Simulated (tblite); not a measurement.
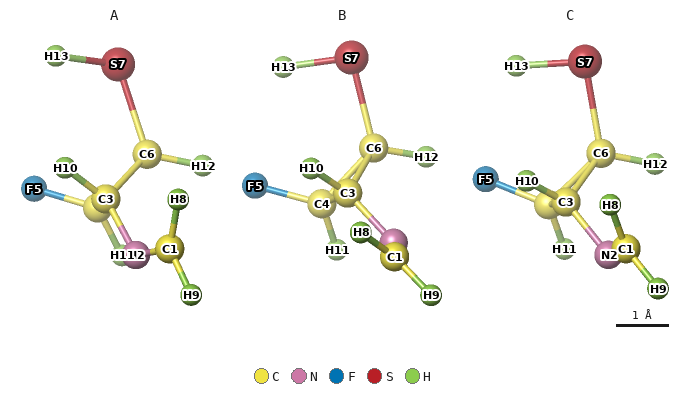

3 geometries from one relaxation of C₄H₆FNS, in shuffled order. Style: ball-and-stick. Shown from a free direction.

Theory: tblite, GFN2-xTB geometry optimisation, gas phase. 

### Put them in the order of the run, from the start to the converged end.

A, C, B. They are steps 0, 35, 83, at +0.664 eV, +0.108 eV relative to the last. The largest move after the best rigid fit is that of H8, 1.13 Å. By element the largest moves are H 1.13 Å, N 0.62 Å, F 0.43 Å, C 0.30 Å, S 0.17 Å. Among the contacts that change: S7–H13 1.440 → 1.332 Å, C4–H11 1.120 → 1.082 Å, C6–S7 1.827 → 1.794 Å, C3–H10 1.125 → 1.093 Å. Among the angles between lasting bonds that change: C6–S7–H13 108.0° → 96.1°, C4–C6–S7 114.8° → 122.2°, S7–C6–H12 118.2° → 111.2°. Groups turn about N2–C3 by about 60°, C6–S7 by about 55°. After 83 geometry steps the energy has fallen by 0.664 eV.
